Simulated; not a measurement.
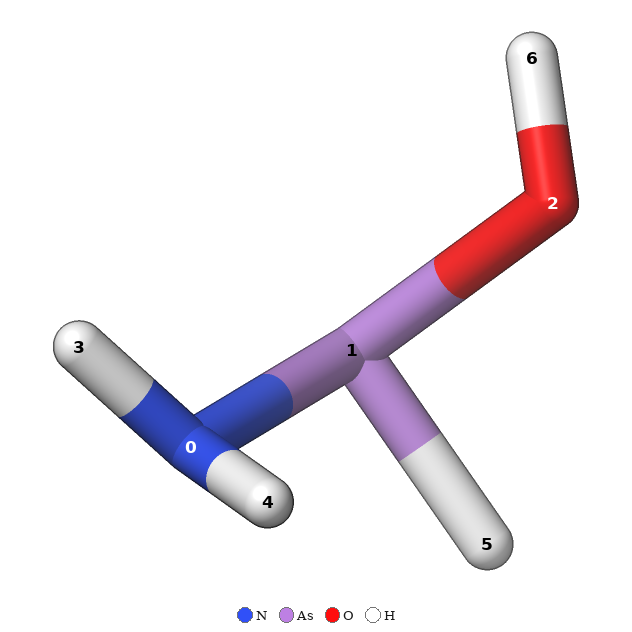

The structure as it stands in the input. Atoms are numbered from 0, in the order of the input.

The calculation was set up as follows.

```yaml
crystal:
  periodic: [false, false, false]
  atoms:
    - {symbol: N, position_ang: [-0.886214, 0.769921, -0.484805]}
    - {symbol: As, position_ang: [-0.401007, -0.609164, 0.611166]}
    - {symbol: O, position_ang: [1.352883, -0.861210, 0.240332]}
    - {symbol: H, position_ang: [-1.163803, 0.473118, -1.409158]}
    - {symbol: H, position_ang: [-0.227974, 1.534704, -0.547687]}
    - {symbol: H, position_ang: [-0.067794, 0.318542, 1.772147]}
    - {symbol: H, position_ang: [1.455109, -1.693809, -0.227695]}
basis:
  gaussian: {orbitals: def2-SVP}
hamiltonian: {xc: {name: PBE}}
md: {timestep: 2 fs, n_steps: 30, ensemble: nvt_nose_hoover, temperature: 1000, initial_velocities: maxwell_boltzmann, seed: 372}
```

Command:

```sh
dft run in.yaml --threads 2 --pin off --events-out ev --progress --plain --max-ram 4352MiB
```

Output (its end):

```
mean field -64419.81716945 eV, -2367.3846156570 hartree, gradient 1.6e-5 eV, S^2 0.000000; 1 other end points of the search recorded, 0 dependent functions left out
the calculation of the forces begins
reference -64419.81719806 eV, -2367.3846167082 hartree; 26, 26 occupied and 54, 54 virtual orbitals, 910 factors
md step    30: t =    60.00 fs  T =   580.8 K  F+E_penalty+E_count = -64419.81716945 eV  E_kin = 0.375366 eV  conserved = -64419.50135773 eV  (27 SCF iters)
Total energy: -64419.81719806 eV, -2367.3846167082 hartree
Atom 0 at    -0.919667     0.773234    -0.494181 Å, force     0.664740     0.186894     0.683564 eV/Å
Atom 1 at    -0.386792    -0.599797     0.598093 Å, force    -1.455744    -0.599491     0.191481 eV/Å
Atom 2 at     1.338134    -0.923423     0.295736 Å, force     1.270293     1.259194     0.777386 eV/Å
Atom 3 at    -1.614724     0.508322    -1.213891 Å, force     0.821665     0.845516     0.049850 eV/Å
Atom 4 at    -0.307268     1.628188    -0.432723 Å, force    -1.268505    -0.752814    -0.929868 eV/Å
Atom 5 at    -0.055279     0.346925     1.763982 Å, force     0.240031     0.003961     0.035939 eV/Å
Atom 6 at     1.615214    -1.605679    -0.307177 Å, force    -0.272480    -0.943260    -0.808351 eV/Å
Dipole moment:    -0.083462     0.014530    -0.338025 e Å
```

The calculation finished and met its thresholds.

Time and hardware: the run behind this (7 atoms in its input) needed 33 s (wall time) on 2 threads of Arm Neoverse V1. The host was shared with other jobs. The program was a development build.
